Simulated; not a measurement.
# MoS2 sheet: levels of theory, part 2 of 2

The task, for MoS2 sheet: compare levels of theory.

unnamed code; DFT LDA, spin-orbit coupling, plane waves, PAW, and further levels as typed in the inputs. The steps go on from the part before.

**5. Single point: HSE06, no spin**

Contents of input.yaml:

```yaml
crystal:
  lattice:
    - [3.16, 0.0, 0.0]
    - [-1.58, 2.736640276, 0.0]
    - [0.0, 0.0, 21.13]
  atoms:
    - { symbol: S, position: [0.6666666667, 0.3333333333, 0.42593469] }
    - { symbol: Mo, position: [0.3333333333, 0.6666666667, 0.5] }
    - { symbol: S, position: [0.6666666667, 0.3333333333, 0.57406531] }
  periodic: [true, true, false]
scf:
  occupations: { method: gaussian, width: 0.01 }
  n_extra_bands: 8
output:
  eigenvalues: true
  eigenstates:
    kpoints:
      - [0.0, 0.0, 0.0]
      - [0.016667, 0.016667, 0.0]
      - [0.033333, 0.033333, 0.0]
      - [0.05, 0.05, 0.0]
      - [0.066667, 0.066667, 0.0]
      - [0.1, 0.1, 0.0]
      - [0.133333, 0.133333, 0.0]
      - [0.166667, 0.166667, 0.0]
      - [0.2, 0.2, 0.0]
      - [0.233333, 0.233333, 0.0]
      - [0.25, 0.25, 0.0]
      - [0.266667, 0.266667, 0.0]
      - [0.283333, 0.283333, 0.0]
      - [0.3, 0.3, 0.0]
      - [0.316667, 0.316667, 0.0]
      - [0.333333, 0.333333, 0.0]
      - [0.35, 0.35, 0.0]
      - [0.366667, 0.366667, 0.0]
      - [0.383333, 0.383333, 0.0]
      - [0.4, 0.4, 0.0]
      - [0.025, 0.0, 0.0]
      - [0.05, 0.0, 0.0]
      - [0.075, 0.0, 0.0]
      - [0.1, 0.0, 0.0]
      - [0.5, 0.0, 0.0]
    top_band: c8
    e_range: [-2.5, 3]
  write_density: true
  write_potential: true
  elf: true
  volumetric_format: npy
kpoints:
  mp_grid: { grid: [6, 6, 1] }
hamiltonian:
  xc: hse06
```

Launch:

```console
dft run input.yaml --threads 4 --pin off --max-ram 14336MiB --backend cpu --events-out ev --progress --plain --runs-dir out
```

Log:

```text
Warning: crystal.periodic: the lattice vector that does not repeat stood 0.000° off the slab's normal, 21.130 Å along it as the deck builds it. The run solves the slab on a vector along the normal, 30.060 Å long, with every atom where it was (on the deck's vector they left 18.00 Å outside them, and the widest stretch free of ions among them is 1.57 Å). A fractional position that the run reports is one of the run's cell, which starts as this one, and not of the deck's: it goes into a deck with that cell's vectors. The slab on that cell runs as it stands in a deck that lists each atom with its symbol and moment, types crystal.periodic and leaves out crystal.checkpoint, crystal.saddle_side, crystal.structure_sha256, crystal.space_group, crystal.setting, crystal.reduce_to_primitive, crystal.supercell, crystal.defects and each atom's wyckoff. Where those keys changed the vectors of the plane, lay the indices of each lattice_plane and lattice_line anew on these rows. Along the normal they count this vector already. An outside_sphere can name other atoms there (type this run's as sites). In the order of the run's atom list the slab is: crystal.lattice: [[3.16, 0.0, 0.0], [-1.58, 2.736640276, 0.0], [0.0, -0.0, 30.060000001200002]]; position: [0.6666666667, 0.3333333333, 0.2994011975828582]; position: [0.3333333332999999, 0.6666666666999999, 0.3514637391742596]; position: [0.6666666667, 0.3333333333, 0.403526280765661];
Warning: RAYON_NUM_THREADS=4 ignored (pool sized by the plan → 4); use --threads N
crystal.periodic: the lattice vector that does not repeat stood 0.000° off the slab's normal, 21.130 Å along it as the deck builds it. The run solves the slab on a vector along the normal, 30.060 Å long, with every atom where it was (on the deck's vector they left 18.00 Å outside them, and the widest stretch free of ions among them is 1.57 Å). A fractional position that the run reports is one of the run's cell, which starts as this one, and not of the deck's: it goes into a deck with that cell's vectors. The slab on that cell runs as it stands in a deck that lists each atom with its symbol and moment, types crystal.periodic and leaves out crystal.checkpoint, crystal.saddle_side, crystal.structure_sha256, crystal.space_group, crystal.setting, crystal.reduce_to_primitive, crystal.supercell, crystal.defects and each atom's wyckoff. Where those keys changed the vectors of the plane, lay the indices of each lattice_plane and lattice_line anew on these rows. Along the normal they count this vector already. An outside_sphere can name other atoms there (type this run's as sites). In the order of the run's atom list the slab is: crystal.lattice: [[3.16, 0.0, 0.0], [-1.58, 2.736640276, 0.0], [0.0, -0.0, 30.060000001200002]]; position: [0.6666666667, 0.3333333333, 0.2994011975828582]; position: [0.3333333332999999, 0.6666666666999999, 0.3514637391742596]; position: [0.6666666667, 0.3333333333, 0.403526280765661];
scf.n_extra_bands = 8 over 13 filled bands (N_el = 26.0): the run solves 21 bands
Engine: dft, x86_64-unknown-linux-gnu
Pseudopotentials: kind: paw
Pseudopotential: S, paw, valence charge 6, recommended cutoff 420 eV (normal), S.paw
Pseudopotential: Mo, paw, valence charge 14, recommended cutoff 420 eV (normal), Mo.paw
Functional definition: HSE06
  parameter a = 0.25
  parameter omega = 0.11/bohr
  exchange = pbe_x - a*pbe_x_sr(omega) + a*exact_x_sr(omega)
  correlation = pbe_c
Crystal: 3 atoms, lattice volume = 259.952 Å³
Basis set: ecut = 420 eV, 5009 PW (Γ)
Bands: 21, of which v1, the nominal top of the filled ones, is band 13 counted from 1 (12 counted from 0)
Symmetry: 12 space group operations
Space group: P-6m2 (ITA 187), of the structure as read, at distance tolerance 6.4e-5 Å
k-points: 7 of 36 (time reversal used)
Non-local potential: S, projectors of the file, l = 0: 2, l = 1: 2, l = 2: 2
Non-local potential: Mo, projectors of the file, l = 0: 3, l = 1: 2, l = 2: 2, l = 3: 1
PAW form: soft (Blöchl's): semilocal exchange-correlation on the pseudo side does not see the compensation charge
PAW frozen core: S, regenerated for the run's functional, and the local potential with it (the file was generated under x = pbe(κ = 0.804, μ = 0.2195149727645171), c = pbe(β = 0.06672455060314922))
PAW frozen core: Mo, regenerated for the run's functional, and the local potential with it (the file was generated under x = pbe(κ = 0.804, μ = 0.2195149727645171), c = pbe(β = 0.06672455060314922))
PAW one-centre angular grid: S, 110 points (default); XC on 64 Gauss nodes
PAW one-centre angular grid: Mo, 590 points (default); XC on 64 Gauss nodes
Initial density: superposition of atomic densities (neutral atoms: chi_scale 0, normalization atom), corrected by the library's trained network
Initial wavefunctions: pseudopotential atomic-orbital guess
Functional: x = pbe(κ = 0.804, μ = 0.2195149727645171), c = pbe(β = 0.06672455060314922), warm-up for x = pbe(κ = 0.804, μ = 0.2195149727645171) + 0.25 (exact − pbe) at short range (hse, ω = 0.20786987370883472 Å⁻¹), c = pbe(β = 0.06672455060314922); HSE06 as pw.x's `hse` composes it (authors' and Libxc's form: `xc: wpbeh`)
SCF iter   1: F=—  HF=-6762.797451 eV  |F-HF|=—  |Δ(HF+E_count)|=         —  Δρ=2.55e-3  dr2=5.70e-3  ethr=1.77e-3  ⟨swp⟩=15.6  Hψ=914  notcnv=0
preconditioner: auto → none  [insulator: Δε(μ)=1.757 eV  Ē_g=10.427 eV  σ=0.010 eV  W_gap=1.00  n_scr=16 (ndim 8)  ℏωp=9.8 eV  f_vac=0.766  D(μ)=0.00/eV (n_scr^D=0)]
SCF iter   2: F=—  HF=-6762.804979 eV  |F-HF|=—  |Δ(HF+E_count)|=   7.53e-3  Δρ=1.57e-3  dr2=8.02e-3  ethr=2.19e-5  ⟨swp⟩=7.3  Hψ=543  notcnv=0  defer=5
SCF iter   3: F=—  HF=-6762.806923 eV  |F-HF|=—  |Δ(HF+E_count)|=   1.94e-3  Δρ=1.41e-3  dr2=1.08e-2  ethr=2.19e-5  ⟨swp⟩=6.4  Hψ=449  notcnv=0  defer=3
iter 4 solved again at ethr=8.46e-7 eV; its pass at ethr=2.19e-5 eV (dr2=2.20e-4 eV) is discarded
SCF iter   4: F=-6762.806805 eV  HF=-6762.806233 eV  |F-HF|=5.72e-4  |Δ(HF+E_count)|=   6.90e-4  Δρ=5.87e-4  dr2=2.07e-4  ethr=8.46e-7  ⟨swp⟩=3.7  Hψ=685  notcnv=0  defer=1
SCF 1 stopped early in 4 iterations: F = -6762.806805 eV  dr2 = 2.07e-4
Initial density: handed on by an earlier stage of this run
Initial wavefunctions: those handed on with the density
Functional: x = pbe(κ = 0.804, μ = 0.2195149727645171) + 0.25 (exact − pbe) at short range (hse, ω = 0.20786987370883472 Å⁻¹), c = pbe(β = 0.06672455060314922); HSE06 as pw.x's `hse` composes it (authors' and Libxc's form: `xc: wpbeh`)
Exchange kernel: α = 0.2500, screened, ω = 0.2079 Å⁻¹, Wigner–Seitz truncation, v(0) = 1044.3102 eV·Å³, q-mesh 6×6×1, nearest image of the exchange supercell L = 18.96 Å, pair-density grid 20×20×216, without the augmentation charges, whose exchange is taken in its separable form by FFT convolution over the k-point mesh (the finest that the files' search goes to), smooth part of the exact exchange by density-matrix convolution
Frozen-core exchange: fock
SCF iter   1: F=—  HF=-6765.848363 eV  |F-HF|=—  |Δ(HF+E_count)|=         —  Δρ=5.51e-3  dr2=1.58e-1  ethr=7.96e-6  ⟨swp⟩=14.4  Hψ=796  notcnv=0
preconditioner: auto → none  [insulator: Δε(μ)=2.275 eV  Ē_g=11.839 eV  σ=0.010 eV  W_gap=1.00  n_scr=16 (ndim 8)  ℏωp=9.8 eV  f_vac=0.766  D(μ)=0.00/eV (n_scr^D=0)]
SCF iter   2: F=—  HF=-6765.890407 eV  |F-HF|=—  |Δ(HF+E_count)|=   4.20e-2  Δρ=7.33e-3  dr2=4.66e-1  ethr=7.96e-6  ⟨swp⟩=8.4  Hψ=667  notcnv=0  defer=8  recentre
SCF iter   3: F=—  HF=-6765.820482 eV  |F-HF|=—  |Δ(HF+E_count)|=   6.99e-2  Δρ=1.84e-3  dr2=1.21e-2  ethr=7.96e-6  ⟨swp⟩=6.9  Hψ=621  notcnv=0  defer=10
SCF iter   4: F=—  HF=-6765.824688 eV  |F-HF|=—  |Δ(HF+E_count)|=   4.21e-3  Δρ=8.30e-4  dr2=2.43e-3  ethr=7.96e-6  ⟨swp⟩=6.0  Hψ=470  notcnv=0  defer=2
SCF iter   5: F=—  HF=-6765.824240 eV  |F-HF|=—  |Δ(HF+E_count)|=   4.48e-4  Δρ=2.42e-4  dr2=1.29e-4  ethr=7.96e-6  ⟨swp⟩=4.9  Hψ=369  notcnv=0  defer=5
SCF iter   6: F=—  HF=-6765.824587 eV  |F-HF|=—  |Δ(HF+E_count)|=   3.48e-4  Δρ=1.99e-4  dr2=2.76e-4  ethr=2.23e-7  ⟨swp⟩=5.7  Hψ=406  notcnv=0  defer=3
SCF iter   7: F=-6765.824541 eV  HF=-6765.824541 eV  |F-HF|=1.76e-7  |Δ(HF+E_count)|=   4.62e-5  Δρ=1.06e-5  dr2=8.36e-7  ethr=2.23e-7  ⟨swp⟩=4.3  Hψ=292  notcnv=0  defer=1
SCF 2 stopped early in 7 iterations: F = -6765.824541 eV  dr2 = 8.36e-7
hybrid outer 1: dexx = +7.893e-3 eV, tail = 1.11e-5 eV
Exchange kernel: α = 0.2500, screened, ω = 0.2079 Å⁻¹, Wigner–Seitz truncation, v(0) = 1044.3102 eV·Å³, q-mesh 6×6×1, nearest image of the exchange supercell L = 18.96 Å, pair-density grid 20×20×216, without the augmentation charges, whose exchange is taken in its separable form by FFT convolution over the k-point mesh (the finest that the files' search goes to), smooth part of the exact exchange by density-matrix convolution
Frozen-core exchange: fock
SCF iter   1: F=—  HF=-6765.824541 eV  |F-HF|=—  |Δ(HF+E_count)|=         —  Δρ=2.04e-5  dr2=7.59e-7  ethr=2.14e-7  ⟨swp⟩=7.4  Hψ=447  notcnv=0
preconditioner: auto → none  [insulator: Δε(μ)=2.231 eV  Ē_g=11.855 eV  σ=0.010 eV  W_gap=1.00  n_scr=16 (ndim 8)  ℏωp=9.8 eV  f_vac=0.767  D(μ)=0.00/eV (n_scr^D=0)]
iter 2 solved again at ethr=1.35e-10 eV; its pass at ethr=2.06e-9 eV (dr2=3.52e-8 eV) is discarded
SCF iter   2: F=-6765.824541 eV  HF=-6765.824541 eV  |F-HF|=9.97e-10  |Δ(HF+E_count)|=   7.54e-8  Δρ=7.90e-6  dr2=6.30e-8  ethr=1.35e-10  ⟨swp⟩=2.7  Hψ=552  notcnv=0
SCF 3 converged in 2 iterations: F = -6765.824541 eV  dr2 = 6.30e-8
hybrid outer 2: dexx = +2.280e-7 eV, tail = 1.36e-7 eV, Δε = 1.11e-3 eV (about 1.25e-4 eV left of the loop's levels)
NSCF: frozen V_eff on 25 k-points
WARN: The output density's exchange-correlation potential varies sharply where the density is thin. Do not read a vacuum level from v_tot or v_xc, or from such a field of the output density. On a cell that repeats whose density bears no net charge and no dipole along the vacuum's axis use v_es (v_loc + v_h of the components); under efield.dipole_correction with no amplitude use v_es + v_field, which holds any external_charges[].barrier, or the levels of the report's work_function block, which leave it out; under a non-zero efield.amplitude the vacuum is tilted and has no level; on a cell that repeats and bears such a dipole with no correction it is tilted too, and efield.dipole_correction with no amplitude gives each side of its ramp a level where efield: is served; in a cell that repeats whose density bears a net charge (total_charge, or a fill off its count) it is curved and has none; of a slab under crystal.periodic whose density bears no net charge use v_es, which has a level on each side, short of where the two are joined; of another it falls or rises all the way out and has none; of a slab beside external_charges read slab_vacuum_level instead, which it has where they leave it neutral. The grid or the basis barely resolves most such structure, and the values can differ between equally converged runs; as a rule a tighter scf.convergence.dr2_threshold does not remove it. Where the density itself ripples (under the LDA too) a higher basis.ecutwfc lessens it. The files hold the spikes' plane waves up to the density's cutoff. Files: v_tot_of_output_density and the like, and their columns of v_z.tsv (output.write_potential); v_xc_of_output_density and the like, and their columns of v_comp_z.tsv (output.write_potential_components). Measured: with its Gaussian average of σ = 0.25 Å subtracted twice, the exchange-correlation potential is over 0.1 eV at 647 of the grid points where the equally averaged density (valence and model cores) is under 1e-3 e/Å³, and 0.454 eV at the most among them, at an averaged density of 7.3e-4 e/Å³. The input density's (outcome.potential() and, of a run that writes arrays, v_tot and v_xc) is over 0.1 eV, so measured, at 648 points of its own thin density, 0.455 eV at the most. See output.write_potential in the manual, Limitations
hybrid SCF converged: 2 outer / 9 inner (+4 warm-up), last move |dexx| = 2.28e-7 eV, tail = 1.36e-7 eV
Stability not checked: this state was not tested for a lower state beside it, because the functional holds exact exchange (a hybrid, or Hartree-Fock), whose exchange loop this test does not read (fock_operator; see scf.lower_state_search)
Free energy (F): -6765.824541 eV
Frozen-core exchange: fock
Harris-Foulkes:  -6765.824541 eV  (|F-HF|=9.97e-10)
Internal energy: -6765.824541 eV  (E = F + TS)
E sigma→0 (E₀):  -6765.824541 eV
Fermi energy:    -5.242876 eV
--- Per-component energies (eV) ---
  E_band       = -622.631590
  E_kinetic    = 653.755884
  E_local      = -44821.740353  (includes V_loc(G=0)·N_el)
  E_nonlocal   = 196.949584
  E_hartree    = 21973.154334
  E_xc         = -303.425370
  E_vxc        = -323.045598  (∫ρ·V_xc dr)
  E_exx        = -64.398956  (= α·E_x^exact, valence–valence)
  E_paw        = -4413.877445  (= ΣΔE_a)
  E_vpaw       = -146.069345  (= ΣTr[D̂ρ^β])
  E_aug_tail   = 0.000040  (compensation charges beyond the density's cutoff)
  E_ewald      = 20014.383681
  E_core_change = -0.625942  (= ΣΔE_core)
  E_smearing   = -0.000000  (= −TS)
  E_closure    = -0.000000  (closes the sum)
  Σ components = -6765.824541   (vs F -6765.824541, Δ=1.82e-12)
--- Band table (eV; the first three rows and the last of 7) ---
  k-point 0: bands = ["-71.2157", "-43.9613", "-43.6846", "-43.6846", "-22.1318", "-20.6723", "-12.8055", "-9.3654", "-9.3654", "-8.5277", "-8.0173", "-8.0173", "-6.4708", "-2.7966", "-2.7966", "-2.5599", "-2.5599", "-0.3561", "-0.2592", "0.5711", "0.6892"]
  k-point 1: bands = ["-71.2034", "-43.9372", "-43.8083", "-43.7127", "-21.6819", "-20.4899", "-12.3251", "-10.2244", "-9.7112", "-8.8955", "-8.6530", "-7.6981", "-6.7851", "-3.3901", "-3.0068", "-2.9883", "-2.1223", "0.2425", "0.2939", "1.1901", "1.2375"]
  k-point 2: bands = ["-71.1787", "-44.0492", "-43.8883", "-43.7686", "-20.6347", "-20.0726", "-12.3489", "-11.1405", "-10.8543", "-9.5834", "-8.3422", "-7.9368", "-7.5298", "-3.4509", "-3.3601", "-2.1014", "-1.2960", "1.5737", "1.7373", "2.5317", "2.6621"]
  k-point 6: bands = ["-71.1601", "-44.0378", "-44.0017", "-43.8517", "-19.6745", "-19.6433", "-12.5171", "-11.6634", "-10.9840", "-10.4723", "-9.6962", "-8.9551", "-6.3581", "-4.1278", "-2.5174", "-1.9528", "-0.3602", "1.8072", "2.1904", "4.1427", "5.0902"]
  the weakly bound empty levels are not read free of the cell's end (exact_exchange)
```

Run time: 3.1 min. Hardware: 4 threads of Intel Xeon Platinum 8488C (Sapphire Rapids), shared host; peak memory 3.1 GiB.

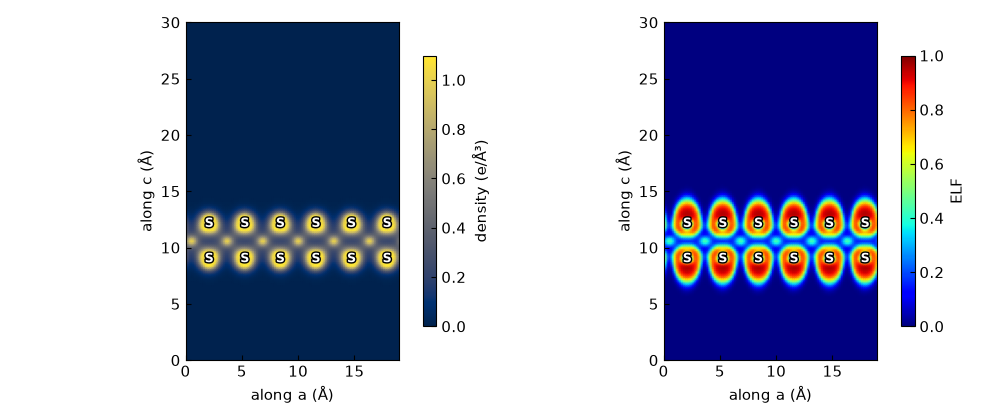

Density (left) and ELF (right) in a lattice plane of the grid's cell (edges 3.16 and 30.06 Å, at 0.333 of the third edge), which holds S. Only atoms in the plane are labelled; the density scale stops at 1.10 e/Å³. Both are smooth fields of the valence electrons: close to the nuclei they are not physical.

Outside the cores ELF peaks at 0.96 beside S, off the lines to its neighbours, 0.8 Å from S; 0.87 on the S–Mo line, 0.8 Å from S; 0.49 between the atoms, 1.8 Å from Mo.

**6. Summary of results**

This closing draws on all 2 parts.

| step | level | k mesh | energy (eV) | gap on the mesh (eV) | time |
| --- | --- | --- | --- | --- | --- |
| 2 | LDA with spin-orbit coupling | 12×12×1 | -6585.886 | 1.67 | 29 s |
| 3 | r2SCAN with spin-orbit coupling | 12×12×1 | -6775.789 | 1.78 | 45 s |
| 4 | HSE06 with spin-orbit coupling | 6×6×1 | -6764.741 | 2.12 | 13 min |
| 5 | HSE06 | 6×6×1 | -6765.825 | 2.23 | 3.1 min |

Totals of different systems or levels have different zeros; only balanced differences at one level mean anything.

The rows set the runs side by side; convergence of the settings was not tested in this session.
